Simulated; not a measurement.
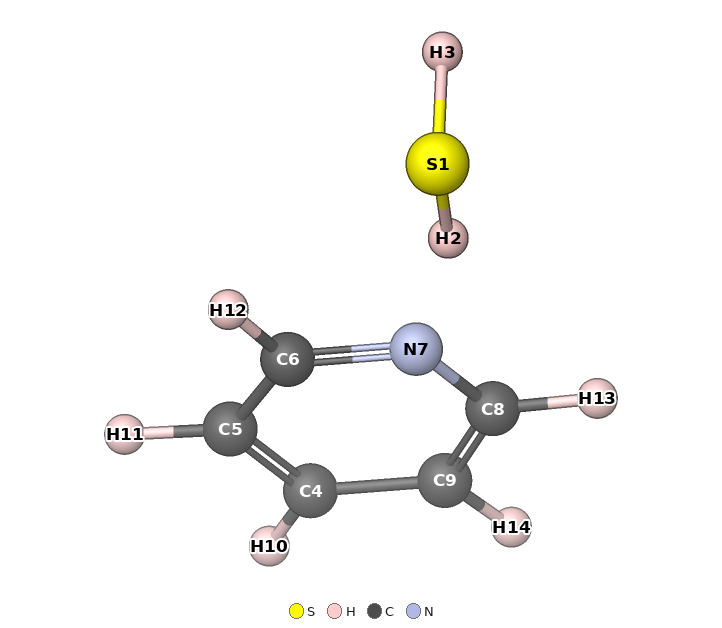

Atoms fade into the background with distance from the viewer. The computed structure is the end point of a PBE0-D4/def2-TZVP optimisation.

Q: What is the conformation of the ring C4–C5–C6–N7–C8–C9?

A: It is planar. The Cremer–Pople amplitude Q is 0.00 Å.

Q: Give the torsion angles round the ring, beginning with the bond from its second to its third atom.

A: 0°, 0°, 0°, 0°, 0°, 0°.

The PBE0-D4/def2-TZVP relaxation behind this took 41 s of wall time on one NVIDIA H100 GPU, with 2 threads (processor not recorded). Shared GPU; development build.
